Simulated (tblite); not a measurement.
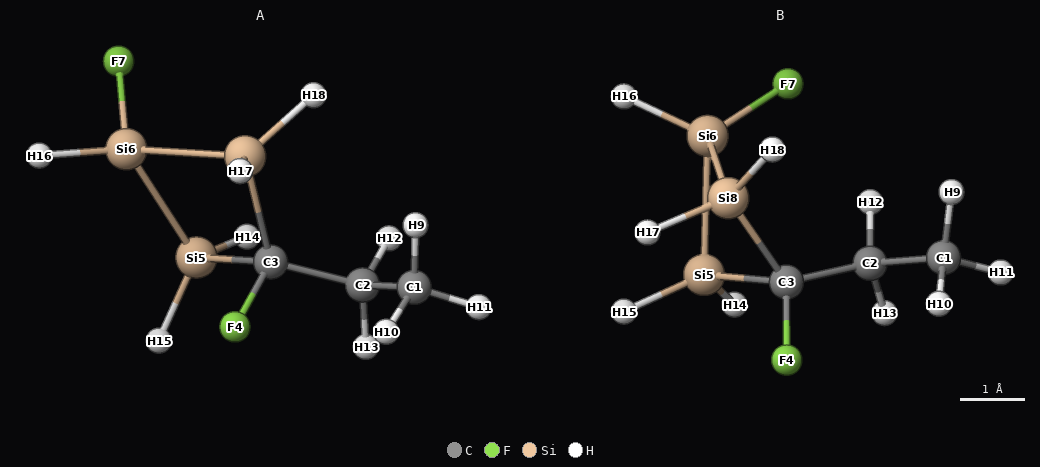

Two geometries of C₃H₁₀F₂Si₃, drawn at one scale. One is the start of a relaxation, the other its converged end. A ball-and-stick model, seen from a free direction.

Computed with GFN2-xTB geometry optimisation, gas phase (tblite 0.8.0). 

Q: Which of the two is the end point?

A: Structure A is the relaxed one. The largest move after the best rigid fit is that of F7, 2.40 Å. By element the largest moves are F 2.40 Å, H 2.14 Å, Si 1.04 Å, C 0.64 Å. Near-neighbour distances that change, for instance: Si5–Si8 2.556 → 3.087 Å, Si6–Si8 2.204 → 2.339 Å, C3–Si8 1.835 → 1.965 Å, Si5–Si6 2.216 → 2.337 Å. Among the angles between lasting bonds that change: Si5–C3–Si8 86.9° → 103.5°, F7–Si6–H16 115.2° → 98.9°, Si6–Si8–H17 110.4° → 123.2°. Groups turn about C3–Si5 by about 65°, Si5–Si6 by about 45°, C1–C2 by about 20°. Over 148 geometry steps the energy falls by 161.5 kJ/mol. Cost: 1.5 s on 1 thread of Arm Neoverse V1 (shared host).
